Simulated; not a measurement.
# WC: a trial structure relaxed, part 2 of 2

The task: take a trial cell of WC to zero force and stress.

DFT PBE, scalar-relativistic, plane waves, PAW.

## (4) Coarse relaxation, continued

The end of the coarse run is the new start.

The input, input.yaml:

```yaml
crystal:
  lattice:
    - [2.9194136657, 0.0, 0.0]
    - [0.0, 2.9155154752, 0.0]
    - [0.0, 0.0, 23.8]
  atoms:
    - { symbol: W, position: [0.5, 0.5, 0.2941176471] }
    - { symbol: C, position: [0.0, 0.0, 0.2941176471] }
  periodic: [true, true, false]
basis:
  ecutwfc: 420
kpoints:
  mp_grid: { grid: [6, 6, 1] }
hamiltonian:
  xc: pbe
scf:
  occupations: { method: gaussian, width: 0.1 }
  lower_state_search: "off"
output:
  forces: true
  stress: true
  eigenvalues: true
relax:
  adjacent_minimum: "off"
  f_tol: 0.04
  max_steps: 70
  cell: { stress_2d_tol: 0.16 }
```

On the command line:

```console
> dft run input.yaml --threads 1 --pin off --max-ram 2048MiB --backend cpu --events-out ev --progress --plain --runs-dir out
```

The log of the run (excerpt; [...] marks lines left out):

```text
Warning: RAYON_NUM_THREADS=1 ignored (pool sized by the plan → 1); use --threads N
[...]
Pseudopotentials: kind: paw
Pseudopotential: W, paw, valence charge 14, recommended cutoff 420 eV (normal), W.paw
Pseudopotential: C, paw, valence charge 4, recommended cutoff 420 eV (normal), C.paw
Functional definition: PBE
[...]
Crystal: 2 atoms, lattice volume = 202.576 Å³
Basis set: ecut = 420 eV, 3907 PW (Γ), exchange–correlation on 40×40×320 points (8 copies of the dense FFT grid, shifted against one another)
Bands: 13, of which v1, the nominal top of the filled ones, is band 9 counted from 1 (8 counted from 0)
Symmetry: 8 space group operations
Space group: Pmmm (ITA 47), of the structure as read, at distance tolerance 5.9e-5 Å
k-points: 16 of 36
[...]
SCF iter   1: F=—  HF=-10633.354557 eV  |F-HF|=—  |Δ(HF+E_count)|=         —  Δρ=1.16e-2  dr2=5.05e-1  ethr=1.77e-3  ⟨swp⟩=11.0  Hψ=1891  notcnv=0
[...]
--- 2D stress c σ (N/m, compression-positive) ---
       -0.046191      -0.000000      -0.000000
       -0.000000      -0.013986      -0.000000
       -0.000000      -0.000000      -0.000000
  P = ½ c Tr σ = -0.0301 N/m
--- Band table (eV; the first three rows and the last of 16) ---
  k-point 0: bands = ["-79.7094", "-43.8636", "-43.8156", "-43.8131", "-18.4552", "-9.1533", "-8.0538", "-6.5587", "-5.1540", "-5.1462", "-3.9249", "-3.9152", "-3.8391"]
[...]
--- Relaxed structure (2 steps of the walk, 2 accepted, 1 SCFs on fresh bases) ---
  F+E_penalty+E_count = -10633.22562155 eV   max|allowed force component| = 4.832e-30 eV/Å   (the final SCF, on the basis selected at the relaxed cell)
  cell:  # Å, volume = 203.1500 Å³
    - [2.9228645139141887, -2.1540510524491078e-34, -1.7132036869150427e-82]
    - [-2.151174823757084e-34, 2.920325074308965, -1.0522255533718196e-97]
    - [-1.3966587958271204e-81, -8.589550761527478e-97, 23.8]
  atoms:
    - { symbol: W, position: [0.5, 0.5, 0.2941176471] }
    - { symbol: C, position: [1.288471711572053e-37, 8.650880964764791e-98, 0.2941176471] }
```

Wall time 12 s (1 thread of Arm Neoverse V1, shared host); peak memory 0.39 GiB.

Relaxation path:

```csv
step,energy from step 1 (eV/cell),largest force component (eV/Å),area (Å²)
1,0.0000,0.0000,8.512
2,-0.0002,0.0000,8.536
3,-0.0003,0.0000,8.536
```

Step 1 is the start. The plane-wave basis is chosen anew at step 3, where the geometry repeats and the energy can jump.

```csv
,before,after
a (Å),2.919,2.923
b (Å),2.916,2.920
γ (°),90.0,90.0
area (Å²/atom),4.26,4.27
thickness between outermost nuclei (Å),0.00,0.00
shortest distance (Å),2.063,2.066
layer group,p4/mmm (No. 61),p4/mmm (No. 61)
```

## (5) Final relaxation

The end of the coarse run is the new start.

The input, input.yaml:

```yaml
crystal:
  lattice:
    - [2.9228645139, 0.0, 0.0]
    - [0.0, 2.9203250743, 0.0]
    - [0.0, 0.0, 23.8]
  atoms:
    - { symbol: W, position: [0.5, 0.5, 0.2941176471] }
    - { symbol: C, position: [0.0, 0.0, 0.2941176471] }
  periodic: [true, true, false]
basis:
  ecutwfc: 420
kpoints:
  mp_grid: { grid: [18, 18, 1] }
hamiltonian:
  xc: pbe
scf:
  occupations: { method: gaussian, width: 0.1 }
output:
  forces: true
  stress: true
  eigenvalues: true
  write_density: true
  write_potential: true
  elf: true
  volumetric_format: npy
relax:
  adjacent_minimum: "off"
  f_tol: 0.01
  max_steps: 80
  cell: { stress_2d_tol: 0.02 }
```

On the command line:

```console
> dft run input.yaml --threads 1 --pin off --max-ram 2048MiB --backend cpu --events-out ev --progress --plain --runs-dir out
```

The log of the run (excerpt; [...] marks lines left out):

```text
Warning: RAYON_NUM_THREADS=1 ignored (pool sized by the plan → 1); use --threads N
[...]
[... 4 set-up lines as earlier in the session ...]
[...]
Crystal: 2 atoms, lattice volume = 203.150 Å³
Basis set: ecut = 420 eV, 3907 PW (Γ), exchange–correlation on 40×40×320 points (8 copies of the dense FFT grid, shifted against one another)
Bands: 13, of which v1, the nominal top of the filled ones, is band 9 counted from 1 (8 counted from 0)
[... 2 set-up lines as earlier in the session ...]
k-points: 100 of 324
[...]
SCF iter   1: F=—  HF=-10633.362463 eV  |F-HF|=—  |Δ(HF+E_count)|=         —  Δρ=9.07e-3  dr2=3.38e-1  ethr=1.77e-3  ⟨swp⟩=10.6  Hψ=11650  notcnv=0
[...]
--- 2D stress c σ (N/m, compression-positive) ---
       -0.002586       0.000000       0.000000
        0.000000       0.001612      -0.000000
        0.000000      -0.000000      -0.000000
  P = ½ c Tr σ = -0.0005 N/m
--- Band table (eV; the first three rows and the last of 100) ---
  k-point 0: bands = ["-79.5061", "-43.6606", "-43.6343", "-43.6342", "-18.4525", "-9.0560", "-8.0344", "-6.4583", "-5.1649", "-5.1644", "-3.7684", "-3.7678", "-3.7057"]
[...]
--- Relaxed structure (3 steps of the walk, 3 accepted, 1 SCFs on fresh bases) ---
  F+E_penalty+E_count = -10633.25135990 eV   max|allowed force component| = 1.104e-29 eV/Å   (the final SCF, on the basis selected at the relaxed cell)
  cell:  # Å, volume = 202.7735 Å³
    - [2.918958286507744, -7.660672169240076e-34, 9.977216040124095e-83]
    - [-7.654016433342408e-34, 2.9188136223073986, -2.6177974674002723e-97]
    - [8.124144674708572e-82, -2.1334467272983507e-96, 23.8]
  atoms:
    - { symbol: W, position: [0.5, 0.5000000000000001, 0.29411764710000005] }
    - { symbol: C, position: [3.6999826629442747e-37, 3.226463378590969e-38, 0.29411764710000005] }
```

Wall time 95 s (1 thread of Arm Neoverse V1, shared host); peak memory 0.57 GiB.

The steps of the relaxation:

```csv
step,energy from step 1 (eV/cell),largest force component (eV/Å),area (Å²)
1,0.0000,0.0000,8.536
2,-0.0002,0.0000,8.519
3,-0.0002,0.0000,8.520
4,-0.0002,0.0000,8.520
```

Step 1 is the start. The plane-wave basis is chosen anew at step 4, where the geometry repeats and the energy can jump.

```csv
,before,after
a (Å),2.923,2.919
b (Å),2.920,2.919
γ (°),90.0,90.0
area (Å²/atom),4.27,4.26
thickness between outermost nuclei (Å),0.00,0.00
shortest distance (Å),2.066,2.064
layer group,p4/mmm (No. 61),p4/mmm (No. 61)
```

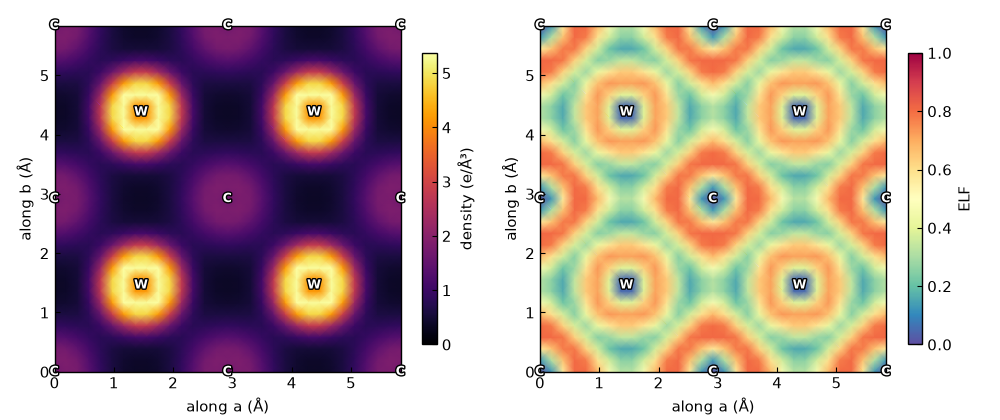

Density (left) and ELF (right) in a lattice plane of the grid's cell (edges 2.92 and 2.92 Å, at 0.294 of the third edge), which holds W and C. Only atoms in the plane are labelled. Both are smooth fields of the valence electrons: close to the nuclei they are not physical.

Outside the cores ELF peaks at 0.81 beside C, off the lines to its neighbours, 0.6 Å from C.

## (6) Outcome

The summary covers parts 1 to 2. Changes of volume or cell count from the first structure of part 1.

| quantity | value |
| --- | --- |
| symmetry at the end (tolerance 0.05 Å) | layer group p4/mmm (No. 61) |
| relaxed cell | a = 2.919 Å, b = 2.919 Å, γ = 90.0° |
| area | 4.26 Å²/atom |
| thickness between outermost nuclei | 0.00 Å |
| energy over the elements | +1.26 eV/atom |
| gap on the mesh | none (metal) |

What this shows: The symmetry goes from layer group pmmm (No. 37) to layer group p4/mmm (No. 61), and the area per atom shrinks by 44.1 % from the first guess. With a positive formation energy it can't be a ground state. No finished test with a distortion of lower symmetry is shown, so the end may be a saddle point. Spin-orbit coupling is left out for W.
